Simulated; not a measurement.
# I(V) of Zr(0001) / 3.5 Å vacuum / Hf(0001), part 2 of 2

Do two unlike metals across vacuum rectify? Test case: Zr(0001) / 3.5 Å vacuum / Hf(0001).

unnamed code; plane-wave DFT, PBE, PAW files; density and current solved under bias between two reservoirs (Landauer), atoms on ideal sites; PAW set soft_1.

So far: The starting structure; Current against voltage.

**2. Current against voltage (continued)**

The open channels of the leads at 0 V, zone mean by energy, zero at the Fermi level:

```csv
energy (eV),channels left,channels right
-0.288,0.527,0.445
-0.252,0.363,0.469
-0.216,0.387,0.562
-0.180,0.469,0.562
-0.144,0.516,0.656
-0.108,0.562,0.656
-0.072,0.656,0.609
-0.036,0.680,0.633
0.000,0.703,0.656
0.036,0.703,0.656
0.072,0.711,0.75
0.108,0.805,0.656
0.144,0.898,0.711
0.180,1.04,0.734
0.216,1.32,0.852
0.252,1.32,0.945
0.288,1.25,1.02
```

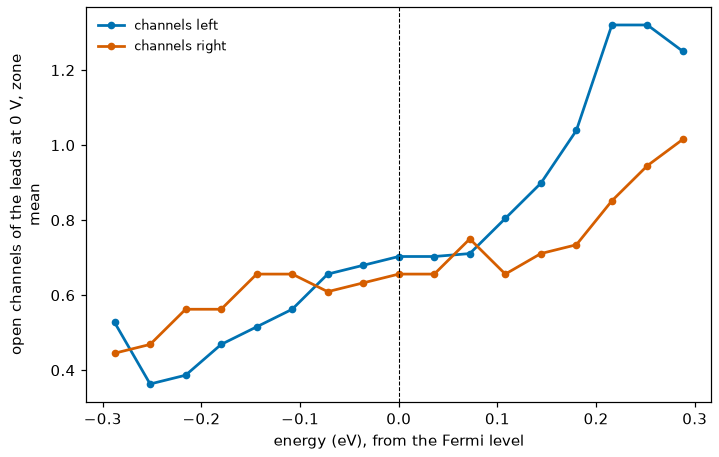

Open channels of the leads at 0 V, zone mean, plotted against energy.

The Hartree potential energy less that at 0 V, planar mean by z:

```csv
z (Å),0.8 V (eV),-0.8 V (eV),1.6 V (eV),-1.6 V (eV)
5,0.384,-0.391,0.769,-0.784
10,0.383,-0.388,0.765,-0.785
15,0.379,-0.382,0.753,-0.769
20,0.355,-0.336,0.682,-0.670
25,0.315,-0.280,0.536,-0.548
30,0.235,-0.199,0.436,-0.407
35,-0.195,0.242,-0.355,0.453
40,-0.319,0.342,-0.559,0.670
45,-0.379,0.381,-0.709,0.756
50,-0.414,0.407,-0.821,0.809
55,-0.417,0.411,-0.835,0.815
60,-0.271,0.263,-0.529,0.521
```

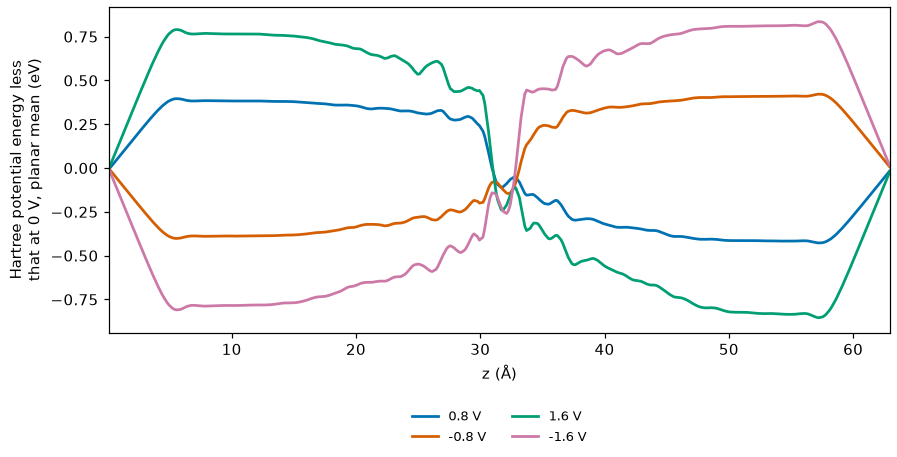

Hartree potential energy less that at 0 V, planar mean against z.

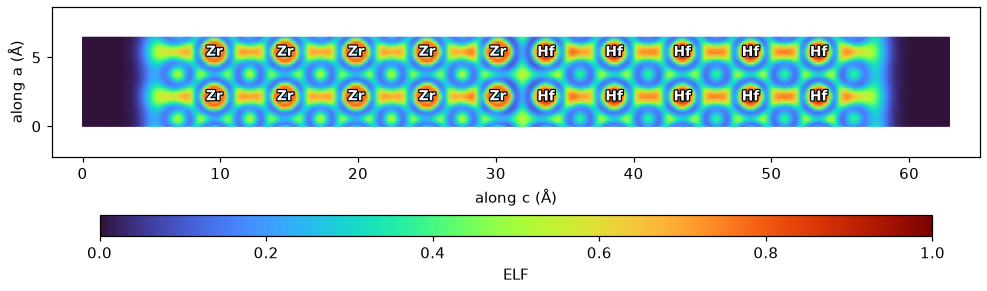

ELF in the ca plane at fractional y = 0.333, with atoms of Zr and Hf within 0.2 Å of it. It is the smooth field of the valence electrons, not physical close to the nuclei.

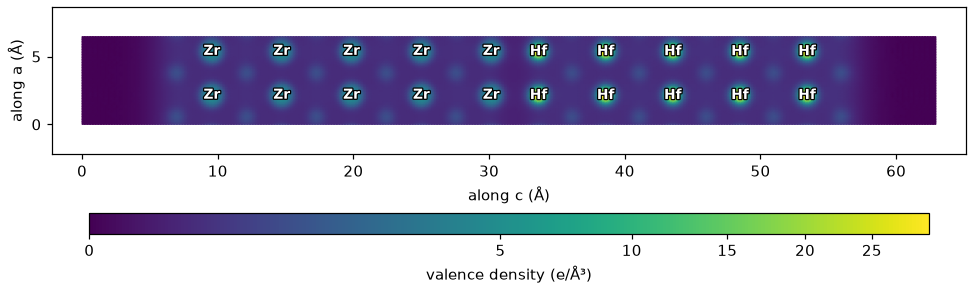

Valence density in the ca plane at fractional y = 0.333, with atoms of Zr and Hf within 0.2 Å of it. It is the smooth field of the valence electrons, not physical close to the nuclei. The colour scale is stretched toward low values.

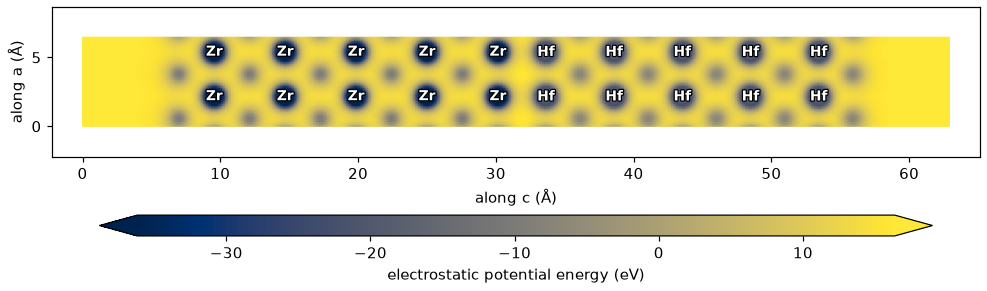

Electrostatic potential energy in the ca plane at fractional y = 0.333, with atoms of Zr and Hf within 0.2 Å of it. With pseudopotentials it is smooth inside the atoms' cores, unlike the true potential.

The biased cycles converged, and the potential of a lead differs from one period to the next by at most 201 meV, more than the few hundredths of an eV wanted.

By hand: at 1.6 V the transmission averages 0.127 per spin between −V/2 and V/2, so I ≈ G0 T V = 7.748×10⁻⁵ S × 0.127 × 1.6 V = 1.6e-5 A, against 1.6e-5 A from the program's sum.

**3. Differences of the sweep**

This step: plane-wave DFT, PBE, PAW files; density and current solved under bias between two reservoirs (Landauer), differences of the sweep; PAW set soft_1.

Table of dI/dV by differences by bias:

```csv
bias (V),dI/dV by differences (G0 a cell)
-1.200,0.111
-0.400,0.0800
0.400,0.0542
1.200,0.203
```

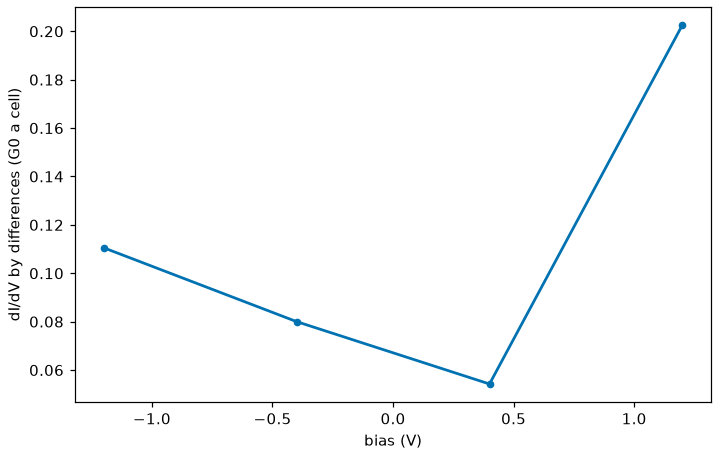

dI/dV by differences, plotted against bias.

Rectification, by row:

```csv
|V| (V),I(+V) / |I(-V)|
0.8,0.6779
1.6,1.348
```

**4. Results**

- conductance at 0 V: 9.4e13 S/m²
- current density at -1.6 V: -1.31e14 A/m²
- current density at -0.8 V: -5.48e13 A/m²
- current density at 0.8 V: 3.72e13 A/m²
- current density at 1.6 V: 1.76e14 A/m²
- voltage drop at 1.6 V: 1.24 V

**Reading.** The junction passes 1.8e14 A/m² at 1.6 V and has a conductance of 9.4e13 S/m² at 0 V. With 0.11 G0 per surface cell the junction lies between tunnelling and contact. 77.3 % of the bias falls between the cuts in the two leads at 1.6 V, the rest at the reservoirs. From 0.8 to 1.6 V in size, I/V changes by a factor of 2.4 on the positive branch (superlinear) and 1.2 on the negative one (superlinear). The conductance at 0 V is 2.0 times I/V at 0.8 V: the window of that bias is wider than the energies solved at 0 V, so the cause isn't traced. The leads' potential fails to repeat by up to 201 meV, more than the few hundredths of an eV wanted. On every other k-point the current differs by up to 46 % (at 0.8 V), so the mesh isn't converged. Spin-orbit coupling is left out, which matters for Hf. Hf(0001) is stretched by 1.1 % in plane to fit Zr(0001), at its own atomic volume.

Measured cost of a run of the study that this comes from (SCF and current under bias, PBE, HfZr, 20 atoms, k-mesh 7×7×1, cutoff 420 eV): 36 min on 4 threads of Arm Neoverse V1, shared host.

[Logs are printed without paths, hosts, clocks, repeated set-up lines and the standing remarks that a program may print on its own settings, such as how far it seeks lower states.]

[Hosts, paths, dates, database ids (printed as entryN), source tags and the programs' standing remarks are cut or masked in the printed files.]
